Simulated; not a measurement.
# Pd: energies up the ladder

Aim: energies up the ladder, for Pd, with the cost of each level.

Program: an electronic-structure code. Level of theory: the levels named in each step. These are calculated values, not measurements.

## (1) The system as given

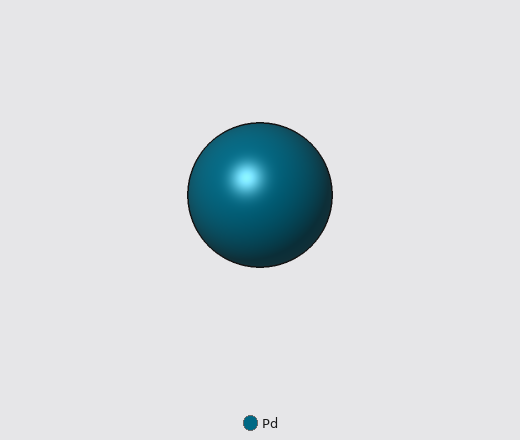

Start, viewed from a chosen angle; palladium blue.

Structure file:

```xyz
1

Pd    0.0000    0.0000    0.0000
```

## (2) Single point, PBE0/def2-TZVPPD

File input.yaml:

```yaml
crystal:
  periodic: [false, false, false]
  atoms:
    - { symbol: Pd, position_ang: [0.0, 0.0, 0.0] }
basis:
  gaussian: { orbitals: def2-TZVPPD.json }
hamiltonian:
  xc: pbe0
```

Launch:

```bash
dft run input.yaml --threads 2 --pin off --max-ram 5120MiB --backend cpu --events-out ev --progress --plain --runs-dir out
```

The program printed:

```text
Warning: RAYON_NUM_THREADS=2 ignored (pool sized by the plan → 2); use --threads N
Engine: dft, aarch64-unknown-linux-gnu
Functional definition: PBE0
  parameter a = 0.25
  parameter kappa = 0.804
  parameter beta = 0.06672455060314922
  exchange = (1 - a)*pbe_x(kappa = kappa, mu = beta*pi^2/3) + a*exact_x
  correlation = pbe_c(beta = beta)
394 factors; their error is unknown
mean field evaluation 1: about -3473.2888 eV, gradient 6.2e1 eV
mean field evaluation 2: about -3169.3979 eV, gradient 2.5e2 eV
mean field evaluation 4: about -3478.9153 eV, gradient 1.2e1 eV
mean field evaluation 8: about -3479.1734 eV, gradient 1.7e-1 eV
mean field -3479.17343796 eV, -127.8572655766 hartree, gradient 3.4e-5 eV, S^2 0.000000; 0 other end points of the search recorded, 0 dependent functions left out
reference -3479.17344903 eV, -127.8572659835 hartree; 9, 9 occupied and 47, 47 virtual orbitals, 394 factors
Total energy: -3479.17344903 eV, -127.8572659835 hartree
```

It took 0.36 s on 2 threads of Arm Neoverse V1, shared host; peak memory 0.081 GiB.

## (3) Single point, PBE/def2-TZVPPD

Edit input.yaml of step 2 so:

```diff
@@ -7,2 +7,2 @@
 hamiltonian:
-  xc: pbe0
+  xc: pbe
```

Launch:

```bash
dft run input.yaml --threads 2 --pin off --max-ram 5120MiB --backend cpu --events-out ev --progress --plain --runs-dir out
```

The program printed:

```text
Warning: RAYON_NUM_THREADS=2 ignored (pool sized by the plan → 2); use --threads N
Engine: dft, aarch64-unknown-linux-gnu
Functional definition: PBE
  parameter kappa = 0.804
  parameter beta = 0.06672455060314922
  exchange = pbe_x(kappa = kappa, mu = beta*pi^2/3)
  correlation = pbe_c(beta = beta)
359 factors; their error is unknown
mean field evaluation 1: about -3473.6144 eV, gradient 6.3e1 eV
mean field evaluation 2: about -3170.0255 eV, gradient 2.6e2 eV
mean field evaluation 4: about -3465.9177 eV, gradient 7.1e1 eV
mean field evaluation 8: about -3479.8131 eV, gradient 1.6e-1 eV
mean field evaluation 16: about -3479.8113 eV, gradient 4.2e-5 eV
mean field evaluation 32: about -3474.3348 eV, gradient 2.1e-1 eV
mean field -3479.81128606 eV, -127.8807060619 hartree, gradient 4.0e-5 eV, S^2 0.000000; 5 other end points of the search recorded, 0 dependent functions left out
reference -3479.81130041 eV, -127.8807065891 hartree; 9, 9 occupied and 47, 47 virtual orbitals, 359 factors
Total energy: -3479.81130041 eV, -127.8807065891 hartree
```

Run time: 0.97 s. Hardware: 2 threads of Arm Neoverse V1, shared host; peak memory 0.079 GiB.

## (4) Single point, r2SCAN/def2-TZVPPD

Edit input.yaml of step 3 so:

```diff
@@ -7,2 +7,2 @@
 hamiltonian:
-  xc: pbe
+  xc: r2scan
```

Launch:

```bash
dft run input.yaml --threads 2 --pin off --max-ram 5120MiB --backend cpu --events-out ev --progress --plain --runs-dir out
```

The program printed:

```text
Warning: RAYON_NUM_THREADS=2 ignored (pool sized by the plan → 2); use --threads N
Engine: dft, aarch64-unknown-linux-gnu
Functional definition: r2SCAN
  parameter k0 = 0.174
  parameter k1 = 0.065
  parameter a1 = 4.9479
  exchange = r2scan_x(k0 = k0, k1 = k1, a1 = a1)
  correlation = r2scan_c
359 factors; their error is unknown
mean field evaluation 1: about -3473.9375 eV, gradient 6.4e1 eV
mean field evaluation 2: about -3170.1161 eV, gradient 2.6e2 eV
mean field evaluation 4: about -3479.7834 eV, gradient 1.6e1 eV
mean field evaluation 8: about -3480.2019 eV, gradient 1.0e-1 eV
mean field evaluation 16: about -3474.6149 eV, gradient 5.8e0 eV
mean field evaluation 32: about -3476.2988 eV, gradient 1.1e1 eV
mean field -3480.20190202 eV, -127.8950609335 hartree, gradient 3.3e-5 eV, S^2 0.000000; 3 other end points of the search recorded, 0 dependent functions left out
reference -3480.20190636 eV, -127.8950610933 hartree; 9, 9 occupied and 47, 47 virtual orbitals, 359 factors
Total energy: -3480.20190636 eV, -127.8950610933 hartree
```

Run time: 1.6 s. Hardware: 2 threads of Arm Neoverse V1, shared host; peak memory 0.094 GiB.

## (5) Single point, B3LYP/def2-TZVPPD

Edit input.yaml of step 4 so:

```diff
@@ -7,2 +7,2 @@
 hamiltonian:
-  xc: r2scan
+  xc: { name: B3LYP }
```

Launch:

```bash
dft run input.yaml --threads 2 --pin off --max-ram 5120MiB --backend cpu --events-out ev --progress --plain --runs-dir out
```

The program printed:

```text
Warning: RAYON_NUM_THREADS=2 ignored (pool sized by the plan → 2); use --threads N
Engine: dft, aarch64-unknown-linux-gnu
Functional definition: B3LYP
  parameter a0 = 0.2
  parameter ax = 0.72
  parameter ac = 0.81
  exchange = (1 - a0 - ax)*slater_x + ax*b88_x + a0*exact_x
  correlation = (1 - ac)*vwn_rpa_c + ac*lyp_c
372 factors; their error is unknown
mean field evaluation 1: about -3474.7067 eV, gradient 6.2e1 eV
mean field evaluation 2: about -3173.2430 eV, gradient 2.5e2 eV
mean field evaluation 4: about -3480.5024 eV, gradient 1.2e1 eV
mean field evaluation 8: about -3480.7721 eV, gradient 1.9e-1 eV
mean field evaluation 16: about -3480.7722 eV, gradient 4.4e-5 eV
mean field -3480.77218058 eV, -127.9160182842 hartree, gradient 4.4e-5 eV, S^2 0.000000; 0 other end points of the search recorded, 0 dependent functions left out
reference -3480.77230163 eV, -127.9160227328 hartree; 9, 9 occupied and 47, 47 virtual orbitals, 372 factors
Total energy: -3480.77230163 eV, -127.9160227328 hartree
```

Run time: 0.44 s. Hardware: 2 threads of Arm Neoverse V1, shared host; peak memory 0.081 GiB.

## (6) Single point, wB97M-V/def2-TZVPPD

Edit input.yaml of step 5 so:

```diff
@@ -7,2 +7,2 @@
 hamiltonian:
-  xc: { name: B3LYP }
+  xc: { name: wB97M-V }
```

Launch:

```bash
dft run input.yaml --threads 2 --pin off --max-ram 5120MiB --backend cpu --events-out ev --progress --plain --runs-dir out
```

The program printed (excerpt; [...] marks lines left out):

```text
Warning: RAYON_NUM_THREADS=2 ignored (pool sized by the plan → 2); use --threads N
[...]
Functional definition: wB97M-V
[...]
  gx(w, u) = 1 - cx + cx01*u + cx10*w
  gss(w, u) = css00 + css04*u^4 + css10*w + css20*w^2 + css43*w^4*u^3
  gos(w, u) = cos00 + cos10*w + (cos20 + cos21*u)*w^2 + (cos60 + cos61*u)*w^6
[...]
      + integral(e_c_pw_mod_opposite_spin*gos(b97_w_opposite, b97_u_opposite)) + vv10(b, c)
372 factors; their error is unknown
69 factors; integrals over basis functions are off by at most 3.8e-5 eV
[...]
mean field -3477.52991868 eV, -127.7968673569 hartree, gradient 1.3e-5 eV, S^2 0.000000; 0 other end points of the search recorded, 0 dependent functions left out
reference -3477.52993845 eV, -127.7968680834 hartree; 9, 9 occupied and 47, 47 virtual orbitals, 372 factors
Total energy: -3477.52993845 eV, -127.7968680834 hartree
```

Run time: 1.4 s. Hardware: 2 threads of Arm Neoverse V1, shared host; peak memory 0.12 GiB.

## (7) Single point, B2PLYP/def2-TZVPPD

Edit input.yaml of step 6 so:

```diff
@@ -7,2 +7,2 @@
 hamiltonian:
-  xc: { name: wB97M-V }
+  xc: { name: B2PLYP }
```

Launch:

```bash
dft run input.yaml --threads 2 --pin off --max-ram 5120MiB --backend cpu --events-out ev --progress --plain --runs-dir out
```

The program printed:

```text
Warning: RAYON_NUM_THREADS=2 ignored (pool sized by the plan → 2); use --threads N
Engine: dft, aarch64-unknown-linux-gnu
Functional definition: B2PLYP
  parameter a = 0.53
  parameter c = 0.27
  exchange = (1 - a)*b88_x + a*exact_x
  correlation = (1 - c)*lyp_c + c*(mp2_os + mp2_ss)
404 factors; integrals over basis functions are off by at most 1.9e-4 eV
mean field evaluation 1: about -3466.1019 eV, gradient 6.0e1 eV
mean field evaluation 2: about -3466.1020 eV, gradient 6.0e1 eV
mean field evaluation 4: about -3471.6373 eV, gradient 9.3e-1 eV
mean field evaluation 8: about -3471.6381 eV, gradient 7.2e-3 eV
mean field evaluation 16: about -3471.6381 eV, gradient 2.3e-6 eV
mean field evaluation 32: about -3432.3251 eV, gradient 6.6e1 eV
mean field -3471.63808306 eV, -127.5803463917 hartree, gradient 2.3e-6 eV, S^2 0.000000; 0 other end points of the search recorded, 0 dependent functions left out
reference -3471.63816152 eV, -127.5803492750 hartree; 9, 9 occupied and 47, 47 virtual orbitals, 404 factors
second order -19.97078132 eV of doubles, -0.00000000 eV of singles
Total energy: -3477.03027248 eV, -127.7785056977 hartree
```

Run time: 1.2 s. Hardware: 2 threads of Arm Neoverse V1, shared host; peak memory 0.091 GiB.

## (8) Single point, LDA/def2-TZVPPD

Edit input.yaml of step 7 so:

```diff
@@ -7,2 +7,2 @@
 hamiltonian:
-  xc: { name: B2PLYP }
+  xc: lda
```

Launch:

```bash
dft run input.yaml --threads 2 --pin off --max-ram 5120MiB --backend cpu --events-out ev --progress --plain --runs-dir out
```

The program printed:

```text
Warning: RAYON_NUM_THREADS=2 ignored (pool sized by the plan → 2); use --threads N
Engine: dft, aarch64-unknown-linux-gnu
Functional definition: SPW92
  exchange = slater_x
  correlation = pw_c
359 factors; their error is unknown
mean field evaluation 1: about -3467.7583 eV, gradient 5.7e1 eV
mean field evaluation 2: about -3177.9784 eV, gradient 2.5e2 eV
mean field evaluation 4: about -3459.6952 eV, gradient 6.9e1 eV
mean field evaluation 8: about -3472.8836 eV, gradient 1.9e-1 eV
mean field evaluation 16: about -3462.1933 eV, gradient 5.7e1 eV
mean field evaluation 32: about -3467.3992 eV, gradient 2.0e-1 eV
mean field -3472.88178847 eV, -127.6260517226 hartree, gradient 8.2e-5 eV, S^2 0.000000; 5 other end points of the search recorded, 0 dependent functions left out
reference -3472.88180188 eV, -127.6260522154 hartree; 9, 9 occupied and 47, 47 virtual orbitals, 359 factors
Total energy: -3472.88180188 eV, -127.6260522154 hartree
```

It took 0.6 s on 2 threads of Arm Neoverse V1, shared host; peak memory 0.079 GiB.

## (9) Single point, PBE0/def2-SVPD

File input.yaml:

```yaml
crystal:
  periodic: [false, false, false]
  atoms:
    - { symbol: Pd, position_ang: [0.0, 0.0, 0.0] }
basis:
  gaussian: { orbitals: def2-SVPD }
hamiltonian:
  xc: pbe0
```

Launch:

```bash
dft run input.yaml --threads 2 --pin off --max-ram 5120MiB --backend cpu --events-out ev --progress --plain --runs-dir out
```

The program printed:

```text
Warning: RAYON_NUM_THREADS=2 ignored (pool sized by the plan → 2); use --threads N
Engine: dft, aarch64-unknown-linux-gnu
Functional definition: PBE0
  parameter a = 0.25
  parameter kappa = 0.804
  parameter beta = 0.06672455060314922
  exchange = (1 - a)*pbe_x(kappa = kappa, mu = beta*pi^2/3) + a*exact_x
  correlation = pbe_c(beta = beta)
328 factors; their error is unknown
mean field evaluation 1: about -3472.7699 eV, gradient 4.6e1 eV
mean field evaluation 2: about -3167.7299 eV, gradient 2.3e2 eV
mean field evaluation 4: about -3478.0649 eV, gradient 7.4e0 eV
mean field evaluation 8: about -3478.2982 eV, gradient 3.6e-1 eV
mean field evaluation 16: about -3478.2984 eV, gradient 2.2e-6 eV
mean field -3478.29842723 eV, -127.8251095252 hartree, gradient 2.2e-6 eV, S^2 0.000000; 0 other end points of the search recorded, 0 dependent functions left out
reference -3478.29843946 eV, -127.8251099749 hartree; 9, 9 occupied and 25, 25 virtual orbitals, 328 factors
Total energy: -3478.29843946 eV, -127.8251099749 hartree
```

Run time: 0.31 s. Hardware: 2 threads of Arm Neoverse V1, shared host; peak memory 0.071 GiB.

## (10) Single point, PBE/def2-SVPD

Edit input.yaml of step 9 so:

```diff
@@ -7,2 +7,2 @@
 hamiltonian:
-  xc: pbe0
+  xc: pbe
```

Launch:

```bash
dft run input.yaml --threads 2 --pin off --max-ram 5120MiB --backend cpu --events-out ev --progress --plain --runs-dir out
```

The program printed:

```text
Warning: RAYON_NUM_THREADS=2 ignored (pool sized by the plan → 2); use --threads N
Engine: dft, aarch64-unknown-linux-gnu
Functional definition: PBE
  parameter kappa = 0.804
  parameter beta = 0.06672455060314922
  exchange = pbe_x(kappa = kappa, mu = beta*pi^2/3)
  correlation = pbe_c(beta = beta)
290 factors; their error is unknown
mean field evaluation 1: about -3473.1975 eV, gradient 4.7e1 eV
mean field evaluation 2: about -3172.0524 eV, gradient 2.4e2 eV
mean field evaluation 4: about -3476.8025 eV, gradient 2.4e1 eV
mean field evaluation 8: about -3478.9092 eV, gradient 6.3e-2 eV
mean field evaluation 16: about -3478.9078 eV, gradient 9.0e-6 eV
mean field evaluation 32: about -3473.2347 eV, gradient 2.9e-1 eV
mean field evaluation 64: about -3475.2350 eV, gradient 8.5e0 eV
mean field -3478.90779695 eV, -127.8475034494 hartree, gradient 8.9e-6 eV, S^2 0.000000; 6 other end points of the search recorded, 0 dependent functions left out
reference -3478.90781258 eV, -127.8475040239 hartree; 9, 9 occupied and 25, 25 virtual orbitals, 290 factors
Total energy: -3478.90781258 eV, -127.8475040239 hartree
```

Wall time 0.96 s (2 threads of Arm Neoverse V1, shared host); peak memory 0.072 GiB.

## (11) Total energies

| level | energy (eV) | CPU time |
| --- | --- | --- |
| PBE0/def2-TZVPPD | -3479.1734 | 0.63 s |
| PBE/def2-TZVPPD | -3479.8113 | 1.8 s |
| r2SCAN/def2-TZVPPD | -3480.2019 | 3 s |
| B3LYP/def2-TZVPPD | -3480.7723 | 0.79 s |
| wB97M-V/def2-TZVPPD | -3477.5299 | 2.6 s |
| B2PLYP/def2-TZVPPD | -3477.0303 | 2.3 s |
| LDA/def2-TZVPPD | -3472.8818 | 1 s |
| PBE0/def2-SVPD | -3478.2984 | 0.53 s |
| PBE/def2-SVPD | -3478.9078 | 1.7 s |

## (12) Summary of results

| quantity | value |
| --- | --- |
| energy at PBE/def2-SVPD | -3478.908 eV |

**Reading.** These totals serve in differences with atoms or fragments at the same level; alone they don't rank the methods. Heavy atoms carry effective core potentials in def2 sets, and spin-orbit coupling is left out.
